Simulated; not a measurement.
## Geometry relaxation, with input and output: ThSb

System: ThSb (P-6m2, 2 atoms in the cell).
Method: DFT PBEsol, scalar-relativistic, plane waves, PAW, no spin polarisation.

The structure was built on a prototype by a generator; it need not be a known phase. It belongs to a series of runs on one base structure; here: volume 31.184 Å³/atom. Figures and captions count atoms from 1; the log counts them from 0 in places.

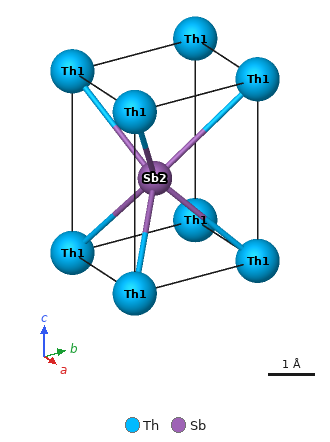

*The structure as given in the input (ball-and-stick view of the cell of the calculation, seen slightly off an axis; atoms are numbered from 1 in the order of the input).*

Summary

- outcome: converged
- space group (tolerance 0.01 Å): P-6m2 (187)
- electrons treated: 27
- free energy: −19465.7063 eV
- Fermi energy: 12.626 eV
- gap on the k-point mesh: none (metallic)
- pressure: 0.14 GPa
- final volume: 62.37 Å³
- largest force (length of the vector) at the end: under 0.001 eV/Å
- final cell: a = 4.170 Å, b = 4.170 Å, c = 4.141 Å, α = 90.00°, β = 90.00°, γ = 120.00°
- hardware: 4 threads of an x86-64 CPU, shared host
- wall time: 13 s (CPU time 37 s)
- peak memory: 0.48 GiB

Remarks

Spin–orbit coupling is left out, which matters for Th.

The input
```yaml
crystal:
  lattice:
    - [4.174807545, 0.0, 0.0]
    - [-2.0874037725, 3.6154893899, 0.0]
    - [0.0, 0.0, 4.1320334655]
  atoms:
    - { symbol: Th, position: [0.0, 0.0, 0.0] }
    - { symbol: Sb, position: [0.6666666667, 0.3333333333, 0.5] }
basis:
  ecutwfc: 420
  ecutrho_ratio: 4
kpoints:
  mp_grid: { grid: [8, 8, 8] }
hamiltonian:
  xc: pbesol
scf:
  occupations: { method: gaussian, width: 0.05 }
output:
  forces: true
  stress: true
  eigenvalues: true
relax:
  f_tol: 0.01
  max_steps: 40
  cell: { stress_tol: 0.1, fix: [volume] }
```

Launched with:
```bash
dft run input.yaml --threads 4 --pin off --max-ram 4096MiB --backend cpu --events-out ev --progress --plain --runs-dir out
```

Log
```
Engine: dft, x86_64-unknown-linux-gnu
Pseudopotentials: kind: paw
Pseudopotential: Th, paw, valence charge 12, recommended cutoff 420 eV (normal), Th.paw
Pseudopotential: Sb, paw, valence charge 15, recommended cutoff 420 eV (normal), Sb.paw
Functional definition: PBEsol
  exchange = pbesol_x
  correlation = pbesol_c
Crystal: 2 atoms, lattice volume = 62.369 Å³
Basis set: ecut = 420 eV, 1183 PW (Γ), exchange–correlation on 60×60×60 points (8 copies of the dense FFT grid, shifted against one another)
Bands: 18, of which v1, the nominal top of the filled ones, is band 14 counted from 1 (13 counted from 0)
Symmetry: 12 space group operations
Space group: P-6m2 (ITA 187), of the structure as read, at distance tolerance 4.0e-5 Å
k-points: 50 of 512 (time reversal used)
Non-local potential: Th, projectors of the file, l = 0: 3, l = 1: 2, l = 2: 2, l = 3: 3
Non-local potential: Sb, projectors of the file, l = 0: 2, l = 1: 2, l = 2: 2, l = 3: 2
PAW form: soft (Blöchl's): semilocal exchange-correlation on the pseudo side does not see the compensation charge
PAW frozen core: Th, regenerated for the run's functional, and the local potential with it (the file was generated under x = pbe(κ = 0.804, μ = 0.2195149727645171), c = pbe(β = 0.06672455060314922))
PAW frozen core: Sb, regenerated for the run's functional, and the local potential with it (the file was generated under x = pbe(κ = 0.804, μ = 0.2195149727645171), c = pbe(β = 0.06672455060314922))
PAW one-centre angular grid: Th, 590 points (default); XC on 64 Gauss nodes
PAW one-centre angular grid: Sb, 590 points (default); XC on 64 Gauss nodes
Initial density: superposition of atomic densities (neutral atoms: chi_scale 0, normalization atom), corrected by the library's trained network
Initial wavefunctions: pseudopotential atomic-orbital guess
Functional: x = pbesol(κ = 0.804, μ = 0.12345679012345678), c = pbesol(β = 0.046)
SCF iter   1: F=—  HF=-19465.709055 eV  |F-HF|=—  |Δ(HF+E_count)|=         —  Δρ=6.74e-3  dr2=2.16e-2  ethr=1.77e-3  ⟨swp⟩=5.7  Hψ=4100  notcnv=0
preconditioner: auto → Kerker (q_TF=auto, 2.373 Å⁻¹)  [metal: Δε(μ)=0.035 eV  Ē_g=10.632 eV  σ=0.050 eV  W_gap=0.38  n_scr=20 (ndim 8)  ℏωp=18.2 eV  f_vac=0.000  D(μ)=2.76/eV (n_scr^D=20)]
SCF iter   2: F=—  HF=-19465.706885 eV  |F-HF|=—  |Δ(HF+E_count)|=   2.17e-3  Δρ=3.98e-3  dr2=8.68e-3  ethr=8.00e-5  ⟨swp⟩=2.0  Hψ=1488  notcnv=0  defer=12
SCF iter   3: F=—  HF=-19465.706413 eV  |F-HF|=—  |Δ(HF+E_count)|=   4.72e-4  Δρ=6.42e-4  dr2=4.81e-4  ethr=3.21e-5  ⟨swp⟩=2.1  Hψ=1327  notcnv=0  defer=12
SCF iter   4: F=—  HF=-19465.706305 eV  |F-HF|=—  |Δ(HF+E_count)|=   1.09e-4  Δρ=2.98e-4  dr2=7.20e-5  ethr=1.78e-6  ⟨swp⟩=2.0  Hψ=1513  notcnv=0  defer=12
SCF iter   5: F=—  HF=-19465.706271 eV  |F-HF|=—  |Δ(HF+E_count)|=   3.35e-5  Δρ=1.17e-4  dr2=1.02e-5  ethr=2.67e-7  ⟨swp⟩=2.0  Hψ=1509  notcnv=0  defer=12
SCF iter   6: F=—  HF=-19465.706271 eV  |F-HF|=—  |Δ(HF+E_count)|=   1.24e-7  Δρ=2.08e-5  dr2=2.76e-7  ethr=3.76e-8  ⟨swp⟩=2.0  Hψ=1114  notcnv=0  defer=12
SCF iter   7: F=-19465.706271 eV  HF=-19465.706271 eV  |F-HF|=3.54e-9  |Δ(HF+E_count)|=   9.50e-8  Δρ=4.46e-6  dr2=1.40e-8  ethr=3.70e-10  ⟨swp⟩=7.7  Hψ=4409  notcnv=0
SCF 1 converged in 7 iterations: F = -19465.706271 eV  dr2 = 1.40e-8
  greatest PAW one-centre occupation: 0.996 electrons in one spin orbital (limit 2), on the Sb atom at site 1 (counted from 0), in its partial waves of l = 2
relax step   1: F+E_penalty+E_count = -19465.70627132 eV  Δ(F+E_penalty+E_count) = +0.000e0 eV  max|allowed force component| = 5.551e-17 eV/Å  Δτ_max = 0.0000 Å  P = +0.209 GPa  Ω = 62.369 Å³  fix = [volume]  reactions: volume +0.209 GPa  (7 SCF iters, dr2 threshold 1.00e-7 eV, accepted)
Basis set: ecut = 420 eV, 1195 PW (Γ), exchange–correlation on 60×60×60 points (8 copies of the dense FFT grid, shifted against one another)
Initial density: handed on by an earlier stage of this run
Initial wavefunctions: those handed on with the density
iter 1 solved again at ethr=1.44e-7 eV; its pass at ethr=3.10e-3 eV (dr2=3.88e-5 eV) is discarded
SCF iter   1: F=—  HF=-19465.706324 eV  |F-HF|=—  |Δ(HF+E_count)|=         —  Δρ=1.73e-4  dr2=3.85e-5  ethr=1.44e-7  ⟨swp⟩=3.0  Hψ=6724  notcnv=0
preconditioner: auto → Kerker (q_TF=auto, 2.373 Å⁻¹)  [metal: Δε(μ)=0.031 eV  Ē_g=10.668 eV  σ=0.050 eV  W_gap=0.34  n_scr=20 (ndim 8)  ℏωp=18.2 eV  f_vac=0.000  D(μ)=2.86/eV (n_scr^D=20)]
SCF iter   2: F=—  HF=-19465.706319 eV  |F-HF|=—  |Δ(HF+E_count)|=   5.30e-6  Δρ=1.04e-4  dr2=1.53e-5  ethr=1.43e-7  ⟨swp⟩=1.1  Hψ=907  notcnv=0
SCF iter   3: F=—  HF=-19465.706312 eV  |F-HF|=—  |Δ(HF+E_count)|=   7.32e-6  Δρ=1.54e-5  dr2=2.91e-7  ethr=5.68e-8  ⟨swp⟩=2.0  Hψ=1112  notcnv=0
SCF iter   4: F=-19465.706311 eV  HF=-19465.706311 eV  |F-HF|=4.69e-9  |Δ(HF+E_count)|=   9.48e-8  Δρ=5.18e-6  dr2=1.88e-8  ethr=1.18e-10  ⟨swp⟩=6.3  Hψ=4376  notcnv=0
SCF 2 converged in 4 iterations: F = -19465.706311 eV  dr2 = 1.88e-8
relax step   2: F+E_penalty+E_count = -19465.70631143 eV  Δ(F+E_penalty+E_count) = -4.011e-5 eV  max|allowed force component| = 3.701e-17 eV/Å  Δτ_max = 0.0000 Å  P = +0.144 GPa  Ω = 62.369 Å³  energy of the carried Pulay correction = -1.627e-7 eV  fix = [volume]  reactions: volume +0.144 GPa  (4 SCF iters, dr2 threshold 3.19e-8 eV, accepted)
Initial wavefunctions: pseudopotential atomic-orbital guess (no wavefunctions were taken with the density)
iter 1 solved again at ethr=1.75e-7 eV; its pass at ethr=3.10e-3 eV (dr2=4.72e-5 eV) is discarded
SCF iter   1: F=—  HF=-19465.706309 eV  |F-HF|=—  |Δ(HF+E_count)|=         —  Δρ=5.61e-6  dr2=1.95e-8  ethr=1.75e-7  ⟨swp⟩=3.3  Hψ=7055  notcnv=0
eigensolver tolerance schedule: the retry pair's looser diagonalisation over-reported the residual by 2421.01 of it (diagonalisation noise at 0.16 of the residual, at the tolerance the schedule requests for it); recorded, not acted on — ethr = c·dr2/N_el stays at c = 1.0e-1
preconditioner: auto → Kerker (q_TF=auto, 2.373 Å⁻¹)  [metal: Δε(μ)=0.031 eV  Ē_g=10.669 eV  σ=0.050 eV  W_gap=0.34  n_scr=20 (ndim 8)  ℏωp=18.2 eV  f_vac=0.000  D(μ)=2.87/eV (n_scr^D=20)]
SCF iter   2: F=—  HF=-19465.706310 eV  |F-HF|=—  |Δ(HF+E_count)|=   9.06e-7  Δρ=3.42e-6  dr2=8.52e-9  ethr=7.23e-11  ⟨swp⟩=3.2  Hψ=1803  notcnv=0
SCF iter   3: F=—  HF=-19465.706310 eV  |F-HF|=—  |Δ(HF+E_count)|=  4.26e-10  Δρ=1.28e-6  dr2=1.65e-9  ethr=3.16e-11  ⟨swp⟩=1.0  Hψ=900  notcnv=0
SCF iter   4: F=-19465.706310 eV  HF=-19465.706310 eV  |F-HF|=1.82e-11  |Δ(HF+E_count)|=  1.67e-10  Δρ=3.23e-7  dr2=6.51e-11  ethr=1.00e-12  ⟨swp⟩=4.0  Hψ=4270  notcnv=0
SCF 3 converged in 4 iterations: F = -19465.706310 eV  dr2 = 6.51e-11
relax step   3: F+E_penalty+E_count = -19465.70630996 eV  Δ(F+E_penalty+E_count) = +1.476e-6 eV  max|allowed force component| = 4.626e-17 eV/Å  Δτ_max = 0.0000 Å  P = +0.144 GPa  Ω = 62.369 Å³  fix = [volume]  reactions: volume +0.144 GPa  stress off target by 5.24e-2 GPa on what of the cell is left free  SCF on the basis re-selected at this cell (its energy is not comparable with the rows above)  (4 SCF iters)
```

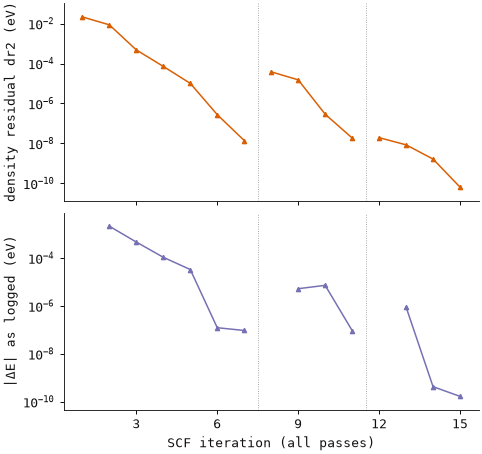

*Convergence of the self-consistent field: density residual dr2 and size of the energy change against the SCF iteration. The dotted lines part the SCF passes of the relaxation: geometry steps, rejected trials and re-solves on a re-selected basis.*

The passes take 7, 4 and 4 iterations.

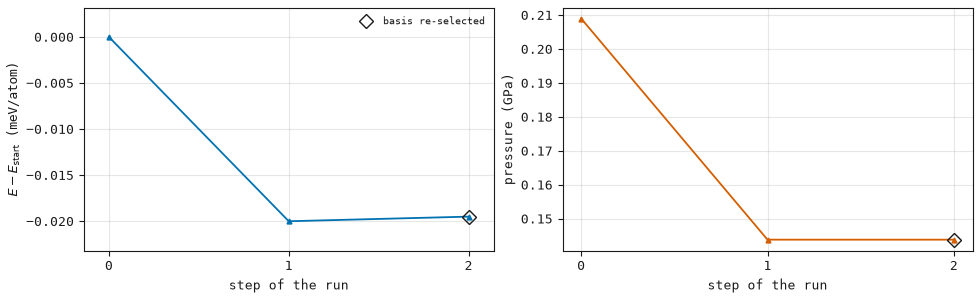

*Progress of the relaxation, step by step (the first geometry is step 0 here and step 1 in the log).*

The energy falls by next to nothing (0.0 meV per atom) in 1 geometry step. All forces vanish by symmetry, so only the cell relaxes. The pressure goes from 0.21 to 0.14 GPa. No atom moves by more than 0.005 Å relative to the cell. The space group stays P-6m2 (No. 187). A last SCF at the same geometry on a re-selected plane-wave basis shifts the energy by +0.0 meV per atom.

```
basis re-selected at this cell: Δ(F+E_penalty+E_count) = +1.476e-6 eV, ΔP = +0.000 GPa vs the last step (what re-selecting the basis moved, of the pressure what is left beyond the Pulay correction that the steps carried, after the strain that the cell walked since its last selection, with what the two solves' SCF thresholds leave and, on support functions, any second-order correction that the steps lacked; it is no measure of the basis error at this ecutwfc). This SCF's stress stands 5.24e-2 GPa from its target on what of the cell is left free (relax.cell.stress_tol is 1.00e-1 GPa) and its largest allowed force component is 4.63e-17 eV/Å (relax.f_tol is 1.00e-2 eV/Å): within both
SCF converged after 4 iterations
Free energy (F): -19465.706310 eV
Harris-Foulkes:  -19465.706310 eV  (|F-HF|=1.82e-11)
Internal energy: -19465.702721 eV  (E = F + TS)
E sigma→0 (E₀):  -19465.704516 eV
Entropy (-TS):   -0.003588 eV (-1.794 meV/atom)
Fermi energy:    12.626457 eV
--- Per-component energies (eV) ---
  E_band       = -157.403648
  E_kinetic    = 433.966504
  E_local      = -1991.715459  (includes V_loc(G=0)·N_el)
  E_nonlocal   = 524.276521
  E_hartree    = 848.048337
  E_xc         = -524.338022
  E_vxc        = -275.665465  (∫ρ·V_xc dr)
  E_paw        = -16374.786383  (= ΣΔE_a)
  E_vpaw       = -544.362502  (= ΣTr[D̂ρ^β])
  E_aug_tail   = -0.000002  (compensation charges beyond the density's cutoff)
  E_ewald      = -2381.623403
  E_core_change = 0.469186  (= ΣΔE_core)
  E_smearing   = -0.003588  (= −TS)
  E_closure    = -0.000000  (closes the sum)
  Σ components = -19465.706310   (vs F -19465.706310, Δ=0.00e0)
--- Forces (eV/Å), atoms counted from 1 ---
  atom   1  Th     0.00000000    -0.00000000     0.00000000
  atom   2  Sb     0.00000000     0.00000000     0.00000000
  max |Σ_I F_I| component: 4.63e-17 eV/Å
--- Stress (GPa, compression-positive) ---
        0.170049      -0.000000       0.000000
        0.000000       0.170049       0.000000
        0.000000       0.000000       0.091402
  P = ⅓ Tr σ = 0.1438 GPa (1.438 kbar)
--- Band table (eV; the first three rows and the last of 50) ---
  k-point 0: bands = ["-27.2013", "-15.4453", "-15.4453", "-15.4291", "-15.4112", "-15.4112", "-4.9357", "-4.8824", "-4.8824", "2.4998", "11.2358", "11.3079", "11.3079", "12.1983", "13.3369", "14.2526", "14.2526", "14.4178"]
  k-point 1: bands = ["-27.1994", "-15.4460", "-15.4460", "-15.4278", "-15.4109", "-15.4109", "-5.0245", "-4.8756", "-4.8756", "2.7229", "10.6385", "11.3622", "11.3622", "12.4327", "13.3946", "14.1132", "14.1132", "14.4282"]
  k-point 2: bands = ["-27.1947", "-15.4477", "-15.4477", "-15.4246", "-15.4103", "-15.4103", "-5.2264", "-4.8591", "-4.8591", "3.3070", "9.4195", "11.4947", "11.4947", "13.0442", "13.5228", "13.8027", "13.8027", "14.4005"]
  k-point 49: bands = ["-27.1655", "-15.4547", "-15.4445", "-15.4159", "-15.4087", "-15.4039", "-5.2838", "-5.2285", "-5.1095", "3.8226", "8.9476", "9.9172", "11.8389", "13.1501", "13.9279", "14.2918", "14.5337", "14.7024"]
--- Relaxed structure (2 steps of the walk, 2 accepted, 1 SCFs on fresh bases) ---
  F+E_penalty+E_count = -19465.70630996 eV   max|allowed force component| = 4.626e-17 eV/Å   (the final SCF, on the basis selected at the relaxed cell)
  cell:  # Å, volume = 62.3688 Å³
    - [4.170064335368189, -2.162634906238505e-33, 0.0]
    - [-2.0850321676840946, 3.6113816498443225, 0.0]
    - [0.0, 0.0, 4.141438714833817]
  atoms:
    - { symbol: Th, position: [-3.700743415524894e-17, 1.4205029060224161e-34, 0.0] }
    - { symbol: Sb, position: [0.6666666666666666, 0.3333333333333333, 0.5] }
```

Trajectory as extended XYZ (Å, eV, eV/Å), 3 frames, from step=1 to step=3
```
2
Lattice="4.1748 0.0000 0.0000 -2.0874 3.6155 0.0000 0.0000 0.0000 4.1320" Properties=species:S:1:pos:R:3:forces:R:3 step=1 energy=-19465.70627 pressure_GPa=0.21
Th    0.0000    0.0000    0.0000    0.0000   0.0000   0.0000
Sb    2.0874    1.2052    2.0660    0.0000   0.0000   0.0000
2
Lattice="4.1701 0.0000 0.0000 -2.0850 3.6114 0.0000 0.0000 0.0000 4.1414" Properties=species:S:1:pos:R:3:forces:R:3 step=2 energy=-19465.70631 pressure_GPa=0.14
Th    0.0000    0.0000    0.0000    0.0000   0.0000   0.0000
Sb    2.0850    1.2038    2.0707    0.0000   0.0000   0.0000
2
Lattice="4.1701 0.0000 0.0000 -2.0850 3.6114 0.0000 0.0000 0.0000 4.1414" Properties=species:S:1:pos:R:3:forces:R:3 step=3 energy=-19465.70631 pressure_GPa=0.14
Th    0.0000    0.0000    0.0000    0.0000   0.0000   0.0000
Sb    2.0850    1.2038    2.0707    0.0000   0.0000   0.0000
```

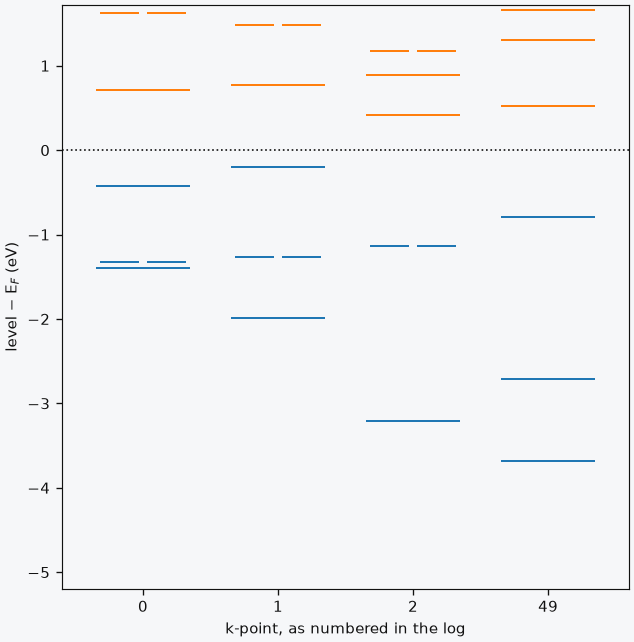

*Kohn–Sham levels near the Fermi level (dotted) at the few k-points that the log prints; levels within 0.02 eV of each other stand side by side.*

The system is metallic on the full mesh.
